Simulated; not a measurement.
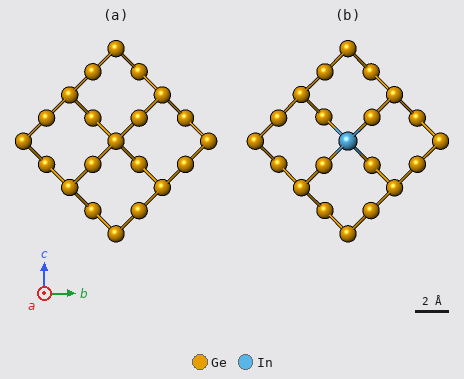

Left: perfect Ge. Right: the same region with one point defect, after relaxing the atoms in a supercell of 64 sites. The picture is a ball-and-stick view of the atoms within 6.0 Å of one point, in a slice 3.4 Å thick across the line of sight, seen along the a axis.

Computed with DFT, PBEsol, PAW, plane waves. (plane-wave cutoff 420 eV; k-point mesh 1 × 1 × 1; mesh shifted by (0.25, 0.25, 0.25); collinear spin) Fermi-Dirac smearing of 0.01 eV. The axes drawn are those of the host's conventional cell.

**Which defect is it?**

A germanium atom is replaced by indium.

The charge state of the cell is 0.

**What does the relaxation do around it?**

In the host the Ge atom has 4 Ge at 2.46 Å; the In atom ends with 4 Ge at 2.55 to 2.56 Å. Of the host's atoms, a germanium atom moves furthest from its site, by 0.11 Å. The cell's net moment is 0.72 μB.

Timing: the PBEsol relaxation behind this (64 atoms in its input) took 5.2 s of wall time on one NVIDIA GB200 GPU, with 8 threads of Arm Neoverse V2. The machine was shared, so the time is rough. The program was a development build.
